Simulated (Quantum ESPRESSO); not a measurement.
**Band extrema and thermoelectric coefficients of Sc2AsP (invented, CuAu-ordered zincblende type)**

Aim: where do the bands of Sc2AsP (invented, CuAu-ordered zincblende type) have their extrema, how heavy are electrons and holes, and what Seebeck coefficient follows?

Main program and level: Quantum ESPRESSO 7.5; DFT PBEsol, scalar-relativistic, plane waves, GBRV ultrasoft pseudopotentials.

### Step 1. The structure

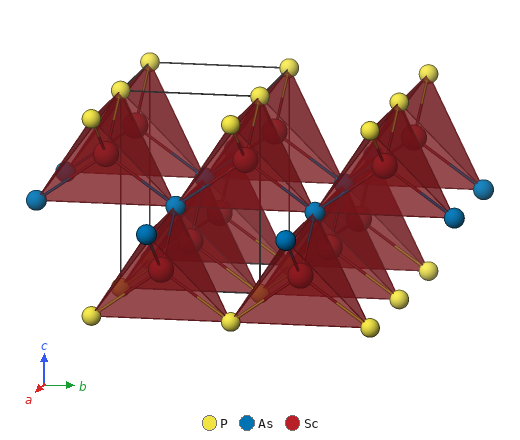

Start, viewed slightly off an axis; phosphorus yellow, arsenic blue, scandium red. 2×2×1 cells are drawn. Some periodic images of atoms are drawn too.

### Step 2. A first look on a coarse mesh

A coarse mesh with broad smearing shows cheaply whether there is a gap and how far the cell is from rest. The later settings follow from it.

Contents of probe.in:

```
 &control
    calculation='scf',
    prefix='x',
    outdir='./tmp',
    pseudo_dir='./pseudo',
    tprnfor=.true.,
    tstress=.true.,
    verbosity='high',
 /
 &system
    ibrav=0,
    nat=4,
    ntyp=3,
    ecutwfc=40.0,
    ecutrho=240.0,
    occupations='smearing',
    smearing='gaussian',
    degauss=0.01,
 /
 &electrons
    conv_thr=1.0d-07,
    mixing_beta=0.7,
    electron_maxstep=100,
 /
ATOMIC_SPECIES
 P      30.9738  P.upf
 As     74.9216  As.upf
 Sc     44.9559  Sc.upf
CELL_PARAMETERS angstrom
     4.670360000    0.000000000    0.000000000
     0.000000000    4.670360000    0.000000000
     0.000000000    0.000000000    6.604890000
ATOMIC_POSITIONS crystal
 P      0.000000000   0.000000000   0.000000000
 As     0.500000000   0.500000000   0.500000000
 Sc     0.000000000   0.500000000   0.250000000
 Sc     0.500000000   0.000000000   0.750000000
K_POINTS automatic
 4 4 4 0 0 0
```

Command:

```sh
> OMP_NUM_THREADS=1 mpirun -n 4 pw.x -nk 4 -in probe.in > probe.out
```

The program printed:

```text
Program PWSCF v.7.5

     This program is part of the open-source Quantum ESPRESSO suite
     for quantum simulation of materials; please cite
         "P. Giannozzi et al., J. Phys.:Condens. Matter 21 395502 (2009);
         "P. Giannozzi et al., J. Phys.:Condens. Matter 29 465901 (2017);
         "P. Giannozzi et al., J. Chem. Phys. 152 154105 (2020);
     in publications or presentations arising from this work. More details at

     Message from routine setup:
     using ibrav=0 with symmetry is DISCOURAGED, use correct ibrav instead

     G-vector sticks info
     --------------------
     sticks:   dense  smooth     PW     G-vecs:    dense   smooth      PW
     Sum        1481     989    293                61117    33199    5431

     Using Slab Decomposition

     bravais-lattice index     =            0
     lattice parameter (alat)  =       8.8257  a.u.
     unit-cell volume          =     972.2163 (a.u.)^3
     number of atoms/cell      =            4
     number of atomic types    =            3
     number of electrons       =        32.00
     number of Kohn-Sham states=           20
     kinetic-energy cutoff     =      40.0000  Ry
     charge density cutoff     =     240.0000  Ry
     scf convergence threshold =      1.0E-07
     mixing beta               =       0.7000
     number of iterations used =            8  plain     mixing
     Exchange-correlation= SLA  PW   PSX  PSC
                           (   1   4  10   8   0   0   0)

     celldm(1)=   8.825701  celldm(2)=   0.000000  celldm(3)=   0.000000
     celldm(4)=   0.000000  celldm(5)=   0.000000  celldm(6)=   0.000000

     crystal axes: (cart. coord. in units of alat)
               a(1) = (   1.000000   0.000000   0.000000 )
               a(2) = (   0.000000   1.000000   0.000000 )
               a(3) = (   0.000000   0.000000   1.414214 )

     reciprocal axes: (cart. coord. in units 2 pi/alat)
               b(1) = (  1.000000  0.000000  0.000000 )
               b(2) = (  0.000000  1.000000  0.000000 )
               b(3) = (  0.000000  0.000000  0.707106 )

     PseudoPot. # 1 for P  read from file:
     ./pseudo/P.upf
     Pseudo is Ultrasoft + core correction, Zval =  5.0
     Using radial grid of  903 points,  6 beta functions with:
                l(1) =   0
                l(2) =   0
                l(3) =   1
                l(4) =   1
                l(5) =   2
                l(6) =   2
     Q(r) pseudized with  8 coefficients,  rinner =    1.300   1.300   1.300
                                                       1.300   1.300

     PseudoPot. # 2 for As read from file:
     ./pseudo/As.upf
     Pseudo is Ultrasoft + core correction, Zval =  5.0
     Using radial grid of  875 points,  6 beta functions with:
                l(1) =   0
                l(2) =   0
                l(3) =   1
                l(4) =   1
                l(5) =   2
                l(6) =   2
     Q(r) pseudized with  8 coefficients,  rinner =    1.300   1.300   1.300
                                                       1.300   1.300

     PseudoPot. # 3 for Sc read from file:
     ./pseudo/Sc.upf
     Pseudo is Ultrasoft + core correction, Zval = 11.0
     Using radial grid of  849 points,  6 beta functions with:
                l(1) =   0
                l(2) =   0
                l(3) =   1
                l(4) =   1
                l(5) =   2
                l(6) =   2
     Q(r) pseudized with  6 coefficients,  rinner =    1.200   1.200   1.200
                                                       1.200   1.200

     atomic species   valence    mass     pseudopotential
     P                 5.00    30.97380     P ( 1.00)
     As                5.00    74.92160     As( 1.00)
     Sc               11.00    44.95590     Sc( 1.00)

      8 Sym. Ops. (no inversion) found

                                    s                        frac. trans.

      isym =  1     identity

 cryst.   s( 1) = (     1          0          0      )
                  (     0          1          0      )
                  (     0          0          1      )

 cart.    s( 1) = (  1.0000000  0.0000000  0.0000000 )
                  (  0.0000000  1.0000000  0.0000000 )
                  (  0.0000000  0.0000000  1.0000000 )

      isym =  2     180 deg rotation - cart. axis [0,0,1]

 cryst.   s( 2) = (    -1          0          0      )
                  (     0         -1          0      )
                  (     0          0          1      )

 cart.    s( 2) = ( -1.0000000  0.0000000  0.0000000 )
                  (  0.0000000 -1.0000000  0.0000000 )
                  (  0.0000000  0.0000000  1.0000000 )

      isym =  3     180 deg rotation - cart. axis [1,1,0]

 cryst.   s( 3) = (     0          1          0      )
                  (     1          0          0      )
                  (     0          0         -1      )

 cart.    s( 3) = (  0.0000000  1.0000000  0.0000000 )
                  (  1.0000000  0.0000000  0.0000000 )
                  (  0.0000000  0.0000000 -1.0000000 )

      isym =  4     180 deg rotation - cart. axis [1,-1,0]

 cryst.   s( 4) = (     0         -1          0      )
                  (    -1          0          0      )
                  (     0          0         -1      )

 cart.    s( 4) = (  0.0000000 -1.0000000  0.0000000 )
                  ( -1.0000000  0.0000000  0.0000000 )
                  (  0.0000000  0.0000000 -1.0000000 )

      isym =  5     inv. 180 deg rotation - cart. axis [0,1,0]

 cryst.   s( 5) = (     1          0          0      )
[...]
cart.    s( 5) = (  1.0000000  0.0000000  0.0000000 )
[...]
isym =  6     inv. 180 deg rotation - cart. axis [1,0,0]

 cryst.   s( 6) = (    -1          0          0      )
[...]
cart.    s( 6) = ( -1.0000000  0.0000000  0.0000000 )
[...]
isym =  7     inv.  90 deg rotation - cart. axis [0,0,-1]

 cryst.   s( 7) = (     0          1          0      )
                  (    -1          0          0      )
                  (     0          0         -1      )

 cart.    s( 7) = (  0.0000000 -1.0000000  0.0000000 )
                  (  1.0000000  0.0000000  0.0000000 )
                  (  0.0000000  0.0000000 -1.0000000 )

      isym =  8     inv.  90 deg rotation - cart. axis [0,0,1]

 cryst.   s( 8) = (     0         -1          0      )
                  (     1          0          0      )
                  (     0          0         -1      )

 cart.    s( 8) = (  0.0000000  1.0000000  0.0000000 )
                  ( -1.0000000  0.0000000  0.0000000 )
[...]
occupation numbers
[...]
0.0000   0.0000   0.0000   0.0000

          k = 0.0000-0.5000 0.1768 (  4136 PWs)   bands (ev):

[...]
4.6405   4.6476   4.6947   4.7045

     occupation numbers
[...]
0.0000   0.0000   0.0000   0.0000

          k = 0.0000-0.5000-0.3536 (  4120 PWs)   bands (ev):

[...]
occupation numbers
[...]
k = 0.2500 0.2500 0.0000 (  4165 PWs)   bands (ev):

[...]
occupation numbers
[...]
k = 0.2500 0.2500 0.1768 (  4165 PWs)   bands (ev):

[...]
occupation numbers
[...]
k = 0.2500 0.2500-0.3536 (  4170 PWs)   bands (ev):

[...]
occupation numbers
[...]
k = 0.2500-0.5000 0.0000 (  4170 PWs)   bands (ev):

[...]
occupation numbers
[...]
k = 0.2500-0.5000 0.1768 (  4162 PWs)   bands (ev):

[...]
occupation numbers
[...]
k = 0.2500-0.5000-0.3536 (  4124 PWs)   bands (ev):

[...]
4.3662   4.3708   4.6647   4.6790

     occupation numbers
[...]
0.0000   0.0000   0.0000   0.0000

          k =-0.5000-0.5000 0.0000 (  4136 PWs)   bands (ev):

[...]
3.9773   4.0027   4.7577   4.7578

     occupation numbers
[...]
0.0000   0.0000   0.0000   0.0000

          k =-0.5000-0.5000 0.1768 (  4164 PWs)   bands (ev):

   -47.0190 -47.0190 -25.6766 -25.6721 -25.6667 -25.6667 -25.6667 -25.6630
    -5.8332  -5.0488   1.0388   1.0388   2.0862   2.0862   2.3327   2.3423
     3.9750   3.9991   4.6212   4.6213

     occupation numbers
     1.0000   1.0000   1.0000   1.0000   1.0000   1.0000   1.0000   1.0000
     1.0000   1.0000   1.0000   1.0000   1.0000   1.0000   1.0000   1.0000
     0.0000   0.0000   0.0000   0.0000

          k =-0.5000-0.5000-0.3536 (  4240 PWs)   bands (ev):

   -47.0190 -47.0190 -25.6758 -25.6731 -25.6667 -25.6667 -25.6658 -25.6640
    -5.8327  -5.0482   1.4458   1.4458   1.5592   1.5592   2.2855   2.2985
     3.9735   3.9966   4.5524   4.5524

     occupation numbers
     1.0000   1.0000   1.0000   1.0000   1.0000   1.0000   1.0000   1.0000
     1.0000   1.0000   1.0000   1.0000   1.0000   1.0000   1.0000   1.0000
     0.0000   0.0000   0.0000   0.0000

     the Fermi energy is     3.1780 ev

!    total energy              =    -244.07864423 Ry
     estimated scf accuracy    <       0.00000005 Ry
     smearing contrib. (-TS)   =      -0.00000000 Ry
     internal energy E=F+TS    =    -244.07864423 Ry

     The total energy is F=E-TS. E is the sum of the following terms:
     one-electron contribution =    -123.90025186 Ry
     hartree contribution      =      64.15619347 Ry
     xc contribution           =     -62.93777512 Ry
     ewald contribution        =    -121.39681072 Ry

     convergence has been achieved in  13 iterations

     Forces acting on atoms (cartesian axes, Ry/au):

     atom    1 type  1   force =     0.00000000    0.00000000    0.00000000
     atom    2 type  2   force =     0.00000000    0.00000000    0.00000000
     atom    3 type  3   force =     0.00000000    0.00000000   -0.01454307
     atom    4 type  3   force =     0.00000000    0.00000000    0.01454307
     The non-local contrib.  to forces
     atom    1 type  1   force =     0.00000000    0.00000000    0.00000000
     atom    2 type  2   force =     0.00000000    0.00000000    0.00000000
     atom    3 type  3   force =     0.00000000    0.00000000    0.00162982
     atom    4 type  3   force =     0.00000000    0.00000000   -0.00162982
     The ionic contribution  to forces
     atom    1 type  1   force =    -0.00000000   -0.00000000    0.00000000
     atom    2 type  2   force =    -0.00000000   -0.00000000    0.00000000
     atom    3 type  3   force =     0.00000000   -0.00000000    0.00000000
     atom    4 type  3   force =    -0.00000000   -0.00000000   -0.00000000
     The local contribution  to forces
     atom    1 type  1   force =    -0.00000000    0.00000000   -0.00000000
     atom    2 type  2   force =     0.00000000    0.00000000    0.00000000
     atom    3 type  3   force =    -0.00000000    0.00000000   -0.01576022
     atom    4 type  3   force =     0.00000000    0.00000000    0.01576022
     The core correction contribution to forces
[...]
The Hubbard contrib.    to forces
     atom    1 type  1   force =     0.00000000    0.00000000    0.00000000
     atom    2 type  2   force =     0.00000000    0.00000000    0.00000000
     atom    3 type  3   force =     0.00000000    0.00000000    0.00000000
     atom    4 type  3   force =     0.00000000    0.00000000    0.00000000
     The SCF correction term to forces
     atom    1 type  1   force =     0.00000000   -0.00000000   -0.00000000
     atom    2 type  2   force =     0.00000000    0.00000000   -0.00000000
     atom    3 type  3   force =     0.00000000   -0.00000000   -0.00032124
     atom    4 type  3   force =    -0.00000000   -0.00000000    0.00032124

     Total force =     0.020567     Total SCF correction =     0.000454

     Computing stress (Cartesian axis) and pressure

          total   stress  (Ry/bohr**3)                   (kbar)     P=     -107.31
  -0.00072923   0.00000000   0.00000000         -107.27        0.00        0.00
   0.00000000  -0.00072923   0.00000000            0.00     -107.27        0.00
   0.00000000   0.00000000  -0.00073000            0.00        0.00     -107.39

     kinetic stress (kbar)   3302.60     -0.00      0.00
                               -0.00   3302.60      0.00
                                0.00      0.00   3302.52

     local   stress (kbar)   -314.05     -0.00     -0.00
                               -0.00   -314.05      0.00
                               -0.00      0.00   -313.81

     nonloc. stress (kbar)   1453.39      0.00      0.00
                                0.00   1453.39      0.00
                                0.00      0.00   1453.14

     hartree stress (kbar)   3235.81     -0.00      0.00
                               -0.00   3235.81      0.00
                                0.00      0.00   3235.79

     exc-cor stress (kbar)   3273.46     -0.00      0.00
                               -0.00   3273.46     -0.00
                                0.00     -0.00   3273.46

     corecor stress (kbar)  -4935.67     -0.00      0.00
                               -0.00  -4935.67      0.00
                                0.00      0.00  -4935.69

     ewald   stress (kbar)  -6122.81     -0.00      0.00
                               -0.00  -6122.81      0.00
                                0.00      0.00  -6122.81

     hubbard stress (kbar)      0.00      0.00      0.00
                                0.00      0.00      0.00
                                0.00      0.00      0.00

     DFT-D   stress (kbar)      0.00      0.00      0.00
[...]
XDM     stress (kbar)      0.00      0.00      0.00
[...]
dft-nl  stress (kbar)      0.00      0.00      0.00
                                0.00      0.00      0.00
                                0.00      0.00      0.00

     TS-vdW  stress (kbar)      0.00      0.00      0.00
                                0.00      0.00      0.00
                                0.00      0.00      0.00

     MDB     stress (kbar)      0.00      0.00      0.00
                                0.00      0.00      0.00
                                0.00      0.00      0.00

     3D-RISM stress (kbar)      0.00      0.00      0.00
                                0.00      0.00      0.00
                                0.00      0.00      0.00

     Writing all to output data dir ./tmp/x.save/ :
     XML data file, charge density, pseudopotentials, collected wavefunctions

   JOB DONE.
```

Wall time 15 s (4 MPI ranks of Arm Neoverse V2, shared host); peak memory 0.13 GiB.

A gap read on the k-mesh alone can miss the band edges.

Numbers from this step:

```
free energy                  : -3320.8591 eV
energy per atom              : -830.2148 eV
volume per atom              : 36.02 Å³
pressure                     : -10.73 GPa
gap on the ground-state mesh : 1.585 eV
```

Force by atom:

```
atom  x (eV/Å)  y (eV/Å)  z (eV/Å)   size
  P1     0.000     0.000     0.000  0.000
 As2     0.000     0.000     0.000  0.000
 Sc3     0.000     0.000    -0.374  0.374
 Sc4     0.000     0.000     0.374  0.374
```

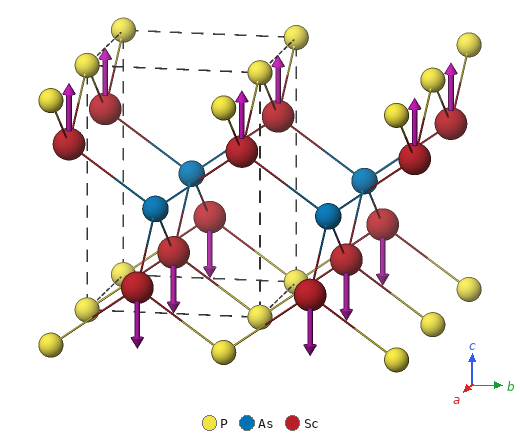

Force as arrows, the longest 0.374 eV/Å. 2×2×1 cells are drawn. Some periodic images of atoms are drawn too.

The cell starts stretched (-10.7 GPa), and the mesh shows a gap of 1.59 eV.

(Continued in part 2 of 7.)

[Launcher and loader lines and one remark on files are left out of these logs.]

[Logs are printed without paths, hosts, clocks, repeated set-up lines and the standing remarks that a program may print on its own settings, such as how far it seeks lower states.]

[Hosts, paths, dates, database ids (printed as entryN), source tags and the programs' standing remarks are cut or masked in the printed files.]
